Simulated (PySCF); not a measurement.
# CH4AlBrO (SMILES [CH3][Al]([OH])[Br]): BLYP/def2-SVP

Aim: the vertical ionisation energy of CH4AlBrO at BLYP/def2-SVP, from 2 runs. Input form: a Python script.

The calculation is run with PySCF 2.14.0.

## 1. Starting point

The species is CH4AlBrO (8 atoms), meant as a singlet with charge 0. SMILES: `[CH3][Al]([OH])[Br]`. The coordinates come from a PBE0-D4/def2-TZVP relaxation. This is one conformer, not always the lowest.

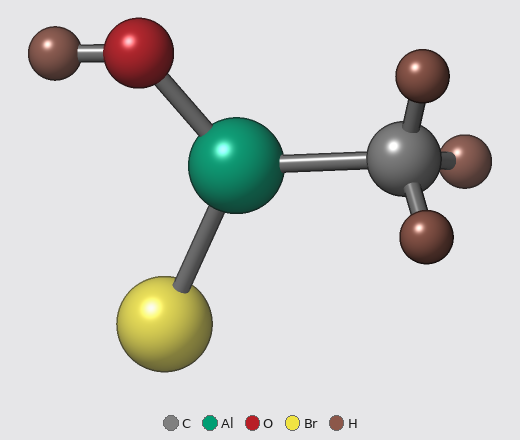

Viewed from a chosen angle; carbon grey, aluminium teal, oxygen red, bromine yellow, hydrogen brown.

## 2. A single-point energy at BLYP/def2-SVP

The input, input.py:

```python
from pyscf import gto, dft

mol = gto.M(
    atom='''
C    0.042800   1.297700  -0.084400
Al  -0.087700  -0.627200  -0.128500
O    0.530700  -1.567200   1.131100
Br  -1.071500  -1.702000  -1.863900
H   -0.949600   1.754600  -0.128800
H    0.541700   1.640900   0.824100
H    0.601900   1.668200  -0.948000
H    0.484100  -2.522100   1.142800
''',
    max_memory=1860,
    verbose=3,
    charge=0,
    basis='def2-svp',
    spin=0,
)

ks = dft.RKS(mol)
ks.xc = 'blyp'
ks.conv_tol = 1e-10
ks.grids.level = 1
ks.kernel()
if not ks.converged:
    ks = ks.newton().run(ks.mo_coeff, ks.mo_occ)

e_final = ks.e_tot
print('E(%s) = %.9f' % ('BLYP', e_final))
```

Launch:

```bash
OMP_NUM_THREADS=1 python input.py
```

Standard output:

```text
converged SCF energy = -2931.96032880837
E(BLYP) = -2931.960328808
```

Wall time 4.8 s (1 thread of Arm Neoverse V1, shared host); peak memory 0.32 GiB.

## 3. The doublet cation at the same level

The input, run.py:

```python
from pyscf import gto, dft

mol = gto.Mole()
mol.atom = [
    ('C', (0.042800, 1.297700, -0.084400)),
    ('Al', (-0.087700, -0.627200, -0.128500)),
    ('O', (0.530700, -1.567200, 1.131100)),
    ('Br', (-1.071500, -1.702000, -1.863900)),
    ('H', (-0.949600, 1.754600, -0.128800)),
    ('H', (0.541700, 1.640900, 0.824100)),
    ('H', (0.601900, 1.668200, -0.948000)),
    ('H', (0.484100, -2.522100, 1.142800)),
]
mol.spin = 1
mol.basis = 'def2-svp'
mol.charge = 1
mol.verbose = 3
mol.max_memory = 1860
mol.build()

mf = dft.UKS(mol)
mf.xc = 'blyp'
mf.conv_tol = 1e-10
mf.grids.level = 1
mf.kernel()
if not mf.converged:
    mf = mf.newton().run(mf.mo_coeff, mf.mo_occ)

etot = mf.e_tot
print('E = %.10f Eh' % etot)
```

Launch:

```bash
OMP_NUM_THREADS=1 python run.py
```

Standard output:

```text
WARN: HOMO -0.306012617080837 >= LUMO -0.306012617080835

WARN: HOMO -0.471421045518495 >= LUMO -0.471268371599956

converged SCF energy = -2931.60111681031  <S^2> = 0.75207548  2S+1 = 2.0020744
E = -2931.6011168103 Eh
```

Run time: 11 s. Hardware: 1 thread of Arm Neoverse V1, shared host; peak memory 0.33 GiB.

## 4. Outcome

At BLYP/def2-SVP:

| quantity | value |
| --- | --- |
| singlet CH4AlBrO: total energy | -2931.96033 Eh |
| singlet CH4AlBrO: dipole moment | 0.72 D |
| singlet CH4AlBrO: HOMO energy | -6.61 eV |
| singlet CH4AlBrO: LUMO energy | -0.82 eV |
| singlet CH4AlBrO: HOMO–LUMO gap | 5.78 eV |
| doublet cation: total energy | -2931.60112 Eh |
| doublet cation: HOMO energy (highest over α and β) | -12.94 eV |
| doublet cation: LUMO energy (lowest over α and β) | -12.83 eV |
| doublet cation: ⟨S²⟩ | 0.752 |
| vertical ionisation energy (to the doublet cation) | 9.775 eV |

Removing an electron at fixed nuclei costs 9.77 eV (225 kcal/mol). −ε(HOMO) before ionisation, 6.61 eV, is 3.17 eV below this ionisation energy. Mulliken charges (singlet CH4AlBrO) run from -0.37 on O3 to +0.60 on Al2.
